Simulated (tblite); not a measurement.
**Geometry relaxation of Al₂H₂Br₄O₂ (part 1 of 2)**

Al₂H₂Br₄O₂, computed with IPEA1-xTB, R-SCC (tblite 0.8.0).

The geometry comes from this level: GFN2-xTB.

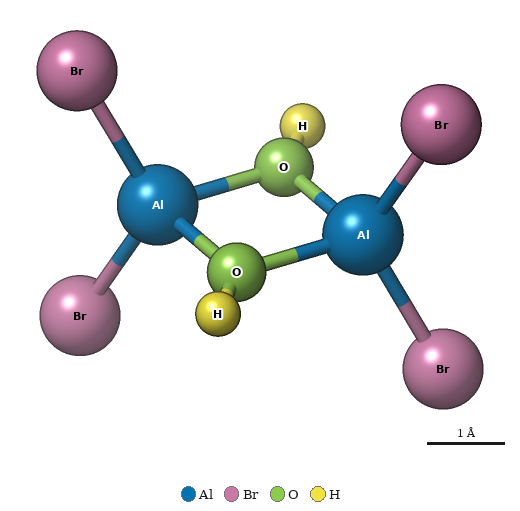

Figure 1. The starting structure (ball-and-stick view, seen at a tilt). Sticks mark near contacts. Bond lengths as drawn: Al–Br 2.24 to 2.25 Å, Al–O 1.85 Å and H–O 0.96 Å.

Input file (calc.py):
```python
import json
import numpy as np
from ase import Atoms
from ase.units import Bohr
from tblite.ase import TBLite
from ase.units import kJ, mol as mol_
from ase.units import Debye
from ase.optimize import FIRE

atoms = Atoms(["Al", "Br", "Br", "O", "Al", "Br", "Br", "O", "H", "H"], positions=Bohr * np.array([
    [2.454641, -0.010034, -0.942331],
    [5.356920, 2.433476, 0.954916],
    [3.339713, -2.448329, -4.297445],
    [0.536134, -1.743235, 1.404879],
    [-2.455472, 0.008485, 0.938892],
    [-3.322025, 2.453904, 4.295990],
    [-5.369959, -2.432720, -0.940384],
    [-0.540008, 1.735638, -1.415348],
    [0.958601, -3.110565, 2.524032],
    [-0.958545, 3.113380, -2.523181],
]))
start = atoms.get_positions()

atoms.calc = TBLite(method="IPEA1-xTB", charge=0, multiplicity=1, verbosity=0)
opt = FIRE(atoms, trajectory="opt.traj", logfile="-")
done = opt.run(fmax=0.05, steps=300)
print("converged:", done, "after", opt.nsteps, "steps")
print(f"Potential energy: {atoms.get_potential_energy() / (kJ / mol_):.6f} kJ/mol")
print(f"Dipole: {np.linalg.norm(atoms.get_dipole_moment()) / Debye:.4f} D")
for a, q in zip(atoms, atoms.get_charges()):
    print(f"{a.symbol}{a.index + 1} {q:+.4f}")
print("Final positions (angstrom):")
for a in atoms:
    print(f"{a.symbol:<2} {a.x:12.6f} {a.y:12.6f} {a.z:12.6f}")
print(f"largest displacement {np.linalg.norm(atoms.positions - start, axis=1).max():.4f} angstrom")
json.dump(dict(energy=atoms.get_potential_energy(), forces=atoms.get_forces().tolist(), dipole=atoms.get_dipole_moment().tolist(), charges=atoms.get_charges().tolist(),
               symbols=atoms.get_chemical_symbols(), start=start.tolist(), final=atoms.positions.tolist(), success=bool(done)), open("results.json", "w"))
```

Run on 1 thread of Intel Xeon @ 2.50GHz (Skylake/Cascade Lake), 189 GiB of memory available, shared host.

Run as:
```bash
python calc.py
```

The program's output:
```
Step     Time          Energy          fmax
FIRE:    0 20:10:15     -799.239810        0.704194
FIRE:    1 20:10:15     -799.250830        0.509519
FIRE:    2 20:10:15     -799.261959        0.210768
FIRE:    3 20:10:15     -799.267602        0.261944
FIRE:    4 20:10:15     -799.269010        0.324349
FIRE:    5 20:10:15     -799.270618        0.299274
FIRE:    6 20:10:15     -799.273186        0.249705
FIRE:    7 20:10:15     -799.275898        0.199934
FIRE:    8 20:10:15     -799.278242        0.166354
FIRE:    9 20:10:15     -799.280037        0.147862
FIRE:   10 20:10:15     -799.281223        0.150438
FIRE:   11 20:10:15     -799.281998        0.181987
FIRE:   12 20:10:15     -799.283086        0.222451
FIRE:   13 20:10:15     -799.285275        0.218542
FIRE:   14 20:10:15     -799.288637        0.162140
FIRE:   15 20:10:15     -799.292282        0.122828
FIRE:   16 20:10:16     -799.295412        0.102164
FIRE:   17 20:10:16     -799.297655        0.158742
FIRE:   18 20:10:16     -799.300461        0.187717
FIRE:   19 20:10:16     -799.304445        0.131111
FIRE:   20 20:10:16     -799.307637        0.067069
FIRE:   21 20:10:16     -799.309089        0.140038
FIRE:   22 20:10:16     -799.311003        0.163085
FIRE:   23 20:10:16     -799.310912        0.228782
FIRE:   24 20:10:16     -799.311709        0.061203
FIRE:   25 20:10:16     -799.311542        0.152527
FIRE:   26 20:10:16     -799.311665        0.123067
FIRE:   27 20:10:16     -799.311825        0.069607
FIRE:   28 20:10:16     -799.311912        0.024032
converged: True after 28 steps
Potential energy: -77121.875873 kJ/mol
Dipole: 0.0142 D
Al1 +0.2235
Br2 -0.0707
Br3 -0.0706
O4 -0.3340
Al5 +0.2235
Br6 -0.0707
Br7 -0.0707
O8 -0.3340
H9 +0.2518
H10 +0.2518
Final positions (angstrom):
Al     1.275219    -0.003484    -0.490933
Br     2.927669     1.238528     0.410726
Br     1.898208    -1.249158    -2.264700
O      0.282517    -0.915343     0.740335
Al    -1.275312     0.003316     0.490771
Br    -1.891932     1.252129     2.264595
Br    -2.932001    -1.236820    -0.405600
O     -0.283424     0.913172    -0.742661
H      0.507387    -1.642230     1.328955
H     -0.508330     1.639889    -1.331479
largest displacement 0.1421 angstrom
```

Trajectory as extended XYZ (Å, eV, eV/Å), 29 frames, from step=0 to step=28:
```
10
Properties=species:S:1:pos:R:3:forces:R:3 step=0 energy=-799.23981
Al    1.2989   -0.0053   -0.4987   -0.6593   0.0154   0.2469
Br    2.8348    1.2877    0.5053    0.2159   0.0067  -0.0722
Br    1.7673   -1.2956   -2.2741    0.2102  -0.0142  -0.0956
O     0.2837   -0.9225    0.7434   -0.0704   0.2017  -0.1550
Al   -1.2994    0.0045    0.4968    0.6596  -0.0026  -0.2312
Br   -1.7579    1.2986    2.2733   -0.2086   0.0053   0.0832
Br   -2.8417   -1.2873   -0.4976   -0.2193  -0.0095   0.0670
O    -0.2858    0.9185   -0.7490    0.0726  -0.1990   0.1599
H     0.5073   -1.6460    1.3357    0.0111  -0.0329   0.0231
H    -0.5072    1.6475   -1.3352   -0.0117   0.0292  -0.0260
10
Properties=species:S:1:pos:R:3:forces:R:3 step=1 energy=-799.25083
Al    1.2924   -0.0052   -0.4962   -0.4782   0.0125   0.1753
Br    2.8369    1.2878    0.5046    0.1568  -0.0388  -0.1055
Br    1.7694   -1.2957   -2.2751    0.1878   0.0333  -0.0283
O     0.2830   -0.9205    0.7419   -0.0084   0.0040   0.0059
Al   -1.2928    0.0045    0.4945    0.4773  -0.0069  -0.1676
Br   -1.7600    1.2986    2.2742   -0.1882  -0.0379   0.0219
Br   -2.8439   -1.2874   -0.4970   -0.1566   0.0388   0.1022
O    -0.2850    0.9165   -0.7474    0.0106   0.0000   0.0000
H     0.5074   -1.6464    1.3359   -0.0303   0.1006  -0.0861
H    -0.5074    1.6478   -1.3355    0.0294  -0.1056   0.0823
10
Properties=species:S:1:pos:R:3:forces:R:3 step=2 energy=-799.26196
Al    1.2810   -0.0049   -0.4920   -0.1831   0.0079   0.0600
Br    2.8407    1.2874    0.5028    0.0622  -0.1088  -0.1554
Br    1.7734   -1.2955   -2.2763    0.1498   0.1060   0.0762
O     0.2823   -0.9186    0.7406    0.0391  -0.1423   0.1238
Al   -1.2814    0.0044    0.4905    0.1809  -0.0117  -0.0630
Br   -1.7640    1.2982    2.2752   -0.1531  -0.1046  -0.0741
Br   -2.8476   -1.2871   -0.4952   -0.0574   0.1122   0.1543
O    -0.2843    0.9147   -0.7459   -0.0376   0.1469  -0.1176
H     0.5071   -1.6455    1.3351   -0.0477   0.1559  -0.1313
H    -0.5071    1.6469   -1.3348    0.0467  -0.1615   0.1271
10
Properties=species:S:1:pos:R:3:forces:R:3 step=3 energy=-799.26760
Al    1.2683   -0.0045   -0.4874    0.1100   0.0029  -0.0517
Br    2.8448    1.2857    0.4990   -0.0250  -0.1675  -0.1943
Br    1.7790   -1.2939   -2.2763    0.1103   0.1665   0.1663
O     0.2821   -0.9188    0.7410    0.0114  -0.0394   0.0369
Al   -1.2688    0.0041    0.4861   -0.1118  -0.0123   0.0420
Br   -1.7697    1.2965    2.2751   -0.1158  -0.1609  -0.1580
Br   -2.8517   -1.2853   -0.4916    0.0324   0.1727   0.1943
O    -0.2841    0.9150   -0.7462   -0.0109   0.0421  -0.0323
H     0.5063   -1.6427    1.3327    0.0059  -0.0180   0.0111
H    -0.5063    1.6439   -1.3325   -0.0065   0.0139  -0.0141
10
Properties=species:S:1:pos:R:3:forces:R:3 step=4 energy=-799.26901
Al    1.2585   -0.0042   -0.4840    0.3010  -0.0010  -0.1208
Br    2.8482    1.2817    0.4930   -0.0603  -0.1816  -0.1982
Br    1.7856   -1.2901   -2.2740    0.0864   0.1805   0.1927
O     0.2822   -0.9195    0.7419   -0.0250   0.0945  -0.0756
Al   -1.2591    0.0037    0.4828   -0.3008  -0.0073   0.1118
Br   -1.7764    1.2927    2.2728   -0.0925  -0.1745  -0.1837
Br   -2.8550   -1.2812   -0.4856    0.0666   0.1857   0.1973
O    -0.2840    0.9159   -0.7469    0.0247  -0.0938   0.0784
H     0.5056   -1.6404    1.3307    0.0622  -0.2001   0.1600
H    -0.5057    1.6415   -1.3306   -0.0625   0.1976  -0.1619
10
Properties=species:S:1:pos:R:3:forces:R:3 step=5 energy=-799.27062
Al    1.2593   -0.0042   -0.4843    0.2777  -0.0007  -0.1115
Br    2.8481    1.2812    0.4925   -0.0483  -0.1718  -0.1907
Br    1.7858   -1.2896   -2.2735    0.0905   0.1704   0.1787
O     0.2821   -0.9193    0.7417   -0.0120   0.0525  -0.0414
Al   -1.2598    0.0037    0.4830   -0.2774  -0.0067   0.1036
Br   -1.7766    1.2922    2.2723   -0.0962  -0.1649  -0.1705
Br   -2.8548   -1.2808   -0.4851    0.0541   0.1755   0.1896
O    -0.2840    0.9156   -0.7467    0.0120  -0.0516   0.0444
H     0.5058   -1.6409    1.3311    0.0488  -0.1570   0.1248
H    -0.5058    1.6420   -1.3310   -0.0493   0.1542  -0.1270
10
Properties=species:S:1:pos:R:3:forces:R:3 step=6 energy=-799.27319
Al    1.2607   -0.0042   -0.4849    0.2317  -0.0002  -0.0931
Br    2.8478    1.2804    0.4915   -0.0250  -0.1527  -0.1762
Br    1.7863   -1.2887   -2.2726    0.0983   0.1509   0.1516
O     0.2820   -0.9189    0.7414    0.0091  -0.0157   0.0143
Al   -1.2613    0.0037    0.4836   -0.2311  -0.0054   0.0872
Br   -1.7771    1.2914    2.2715   -0.1034  -0.1465  -0.1449
Br   -2.8545   -1.2799   -0.4841    0.0298   0.1558   0.1746
O    -0.2839    0.9153   -0.7464   -0.0088   0.0172  -0.0111
H     0.5060   -1.6418    1.3318    0.0266  -0.0849   0.0660
H    -0.5061    1.6428   -1.3317   -0.0271   0.0816  -0.0685
10
Properties=species:S:1:pos:R:3:forces:R:3 step=7 energy=-799.27590
Al    1.2628   -0.0042   -0.4857    0.1642   0.0006  -0.0662
Br    2.8475    1.2791    0.4901    0.0079  -0.1256  -0.1554
Br    1.7870   -1.2875   -2.2713    0.1090   0.1231   0.1131
O     0.2820   -0.9186    0.7412    0.0296  -0.0827   0.0690
Al   -1.2633    0.0036    0.4843   -0.1634  -0.0037   0.0632
Br   -1.7778    1.2902    2.2702   -0.1134  -0.1202  -0.1085
Br   -2.8542   -1.2786   -0.4827   -0.0044   0.1277   0.1533
O    -0.2838    0.9150   -0.7461   -0.0289   0.0846  -0.0655
H     0.5064   -1.6429    1.3326    0.0031  -0.0088   0.0038
H    -0.5064    1.6439   -1.3326   -0.0038   0.0049  -0.0067
10
Properties=species:S:1:pos:R:3:forces:R:3 step=8 energy=-799.27824
Al    1.2652   -0.0042   -0.4867    0.0792   0.0015  -0.0324
Br    2.8472    1.2775    0.4882    0.0476  -0.0925  -0.1298
Br    1.7880   -1.2859   -2.2697    0.1217   0.0893   0.0663
O     0.2820   -0.9187    0.7412    0.0402  -0.1175   0.0974
Al   -1.2657    0.0036    0.4852   -0.0781  -0.0017   0.0328
Br   -1.7789    1.2886    2.2687   -0.1250  -0.0881  -0.0643
Br   -2.8539   -1.2769   -0.4809   -0.0456   0.0935   0.1271
O    -0.2839    0.9151   -0.7461   -0.0391   0.1197  -0.0940
H     0.5067   -1.6439    1.3334   -0.0129   0.0432  -0.0386
H    -0.5068    1.6448   -1.3334    0.0120  -0.0474   0.0355
10
Properties=species:S:1:pos:R:3:forces:R:3 step=9 energy=-799.28004
Al    1.2677   -0.0042   -0.4877   -0.0144   0.0023   0.0047
Br    2.8472    1.2757    0.4860    0.0892  -0.0570  -0.1022
Br    1.7894   -1.2841   -2.2680    0.1344   0.0531   0.0167
O     0.2822   -0.9192    0.7417    0.0350  -0.1014   0.0844
Al   -1.2682    0.0035    0.4862    0.0157   0.0002  -0.0010
Br   -1.7804    1.2869    2.2671   -0.1367  -0.0537  -0.0172
Br   -2.8538   -1.2751   -0.4787   -0.0886   0.0570   0.0989
O    -0.2841    0.9156   -0.7465   -0.0336   0.1036  -0.0812
H     0.5069   -1.6446    1.3339   -0.0157   0.0525  -0.0462
H    -0.5070    1.6455   -1.3340    0.0147  -0.0567   0.0431
10
Properties=species:S:1:pos:R:3:forces:R:3 step=10 energy=-799.28122
Al    1.2698   -0.0042   -0.4886   -0.1028   0.0030   0.0395
Br    2.8475    1.2738    0.4836    0.1270  -0.0238  -0.0759
Br    1.7913   -1.2823   -2.2664    0.1450   0.0195  -0.0290
O     0.2826   -0.9201    0.7425    0.0157  -0.0404   0.0347
Al   -1.2704    0.0035    0.4870    0.1040   0.0017  -0.0334
Br   -1.7823    1.2851    2.2655   -0.1465  -0.0215   0.0265
Br   -2.8541   -1.2732   -0.4763   -0.1274   0.0231   0.0723
O    -0.2844    0.9165   -0.7473   -0.0141   0.0422  -0.0319
H     0.5071   -1.6450    1.3342   -0.0059   0.0216  -0.0209
H    -0.5071    1.6458   -1.3343    0.0050  -0.0254   0.0181
10
Properties=species:S:1:pos:R:3:forces:R:3 step=11 energy=-799.28200
Al    1.2713   -0.0041   -0.4892   -0.1697   0.0032   0.0656
Br    2.8484    1.2720    0.4811    0.1551   0.0022  -0.0547
Br    1.7936   -1.2805   -2.2651    0.1517  -0.0066  -0.0639
O     0.2830   -0.9211    0.7433   -0.0071   0.0320  -0.0243
Al   -1.2718    0.0034    0.4876    0.1706   0.0024  -0.0583
Br   -1.7847    1.2834    2.2643   -0.1527   0.0039   0.0603
Br   -2.8549   -1.2713   -0.4739   -0.1558  -0.0030   0.0512
O    -0.2848    0.9176   -0.7480    0.0088  -0.0307   0.0267
H     0.5071   -1.6453    1.3344    0.0081  -0.0232   0.0157
H    -0.5072    1.6461   -1.3345   -0.0089   0.0198  -0.0182
10
Properties=species:S:1:pos:R:3:forces:R:3 step=12 energy=-799.28309
Al    1.2720   -0.0041   -0.4895   -0.2075   0.0030   0.0801
Br    2.8501    1.2702    0.4783    0.1712   0.0195  -0.0397
Br    1.7967   -1.2788   -2.2641    0.1535  -0.0236  -0.0858
O     0.2833   -0.9220    0.7440   -0.0231   0.0820  -0.0649
Al   -1.2725    0.0034    0.4880    0.2078   0.0022  -0.0732
Br   -1.7878    1.2817    2.2633   -0.1543   0.0208   0.0820
Br   -2.8565   -1.2696   -0.4712   -0.1715  -0.0200   0.0366
O    -0.2851    0.9185   -0.7487    0.0248  -0.0809   0.0671
H     0.5073   -1.6457    1.3346    0.0173  -0.0524   0.0396
H    -0.5074    1.6463   -1.3348   -0.0181   0.0495  -0.0419
10
Properties=species:S:1:pos:R:3:forces:R:3 step=13 energy=-799.28527
Al    1.2715   -0.0040   -0.4893   -0.2040   0.0023   0.0784
Br    2.8526    1.2686    0.4754    0.1708   0.0245  -0.0336
Br    1.8005   -1.2773   -2.2636    0.1488  -0.0279  -0.0894
O     0.2835   -0.9224    0.7444   -0.0226   0.0783  -0.0616
Al   -1.2720    0.0034    0.4879    0.2035   0.0011  -0.0732
Br   -1.7918    1.2802    2.2628   -0.1499   0.0258   0.0867
Br   -2.8590   -1.2679   -0.4683   -0.1700  -0.0240   0.0313
O    -0.2853    0.9189   -0.7490    0.0242  -0.0771   0.0639
H     0.5075   -1.6463    1.3351    0.0138  -0.0406   0.0299
H    -0.5076    1.6469   -1.3353   -0.0147   0.0377  -0.0323
10
Properties=species:S:1:pos:R:3:forces:R:3 step=14 energy=-799.28864
Al    1.2698   -0.0040   -0.4887   -0.1516   0.0012   0.0574
Br    2.8562    1.2671    0.4723    0.1504   0.0145  -0.0383
Br    1.8053   -1.2759   -2.2637    0.1363  -0.0168  -0.0712
O     0.2836   -0.9223    0.7444   -0.0045   0.0173  -0.0118
Al   -1.2702    0.0034    0.4874    0.1503  -0.0006  -0.0554
Br   -1.7966    1.2788    2.2628   -0.1381   0.0162   0.0705
Br   -2.8626   -1.2664   -0.4653   -0.1479  -0.0128   0.0370
O    -0.2853    0.9189   -0.7489    0.0059  -0.0158   0.0143
H     0.5078   -1.6473    1.3357   -0.0029   0.0140  -0.0146
H    -0.5080    1.6477   -1.3360    0.0020  -0.0172   0.0121
```

Run time: the tblite run behind this (10 atoms in its input) needed 2.4 s of wall time on one thread of Intel Xeon at 2.5 GHz (Skylake/Cascade Lake). The machine was shared with other jobs, which can slow a run.
